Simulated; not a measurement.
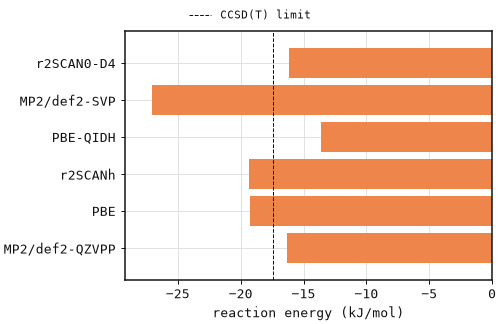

Electronic reaction energy of AlH₂O₂Br ([OH][Al]([OH])[Br]) + HF (F) → AlH₂O₂F ([OH][Al]([OH])[F]) + HBr (Br) (SMILES in brackets) at several levels (functionals in def2-TZVPP unless a basis is named), isolated molecules at PBE0-D4 triple-zeta geometries, minima by their frequencies, no zero-point or thermal terms. The line is frozen-core CCSD(T) at the basis limit (MP2 extrapolated from triple and quadruple zeta, plus CCSD(T) less MP2 in a smaller set). PBE-QIDH holds a correlation term that converges slowly with the basis, so part of the distance to the limit is basis error. No dispersion term is added to PBE-QIDH, r2SCANh and PBE. The distance of MP2/def2-SVP and MP2/def2-QZVPP to the limit includes basis error.

> What do zero-point energy and temperature add?

Zero-point change −5.4 kJ/mol; at 298.15 K and 1 bar the CCSD(T) limit plus thermal terms gives an enthalpy of reaction of −24.0 and a free energy of −24.3 kJ/mol (harmonic PBE0-D4 modes, ideal gas).

> What range do the values span, the line included?

From −27.1 kJ/mol (MP2/def2-SVP) to −13.6 kJ/mol (PBE-QIDH).

Caveats: no scalar relativity up to krypton; outer-core shells are correlated without core-valence functions, which makes the correlated values less sure.
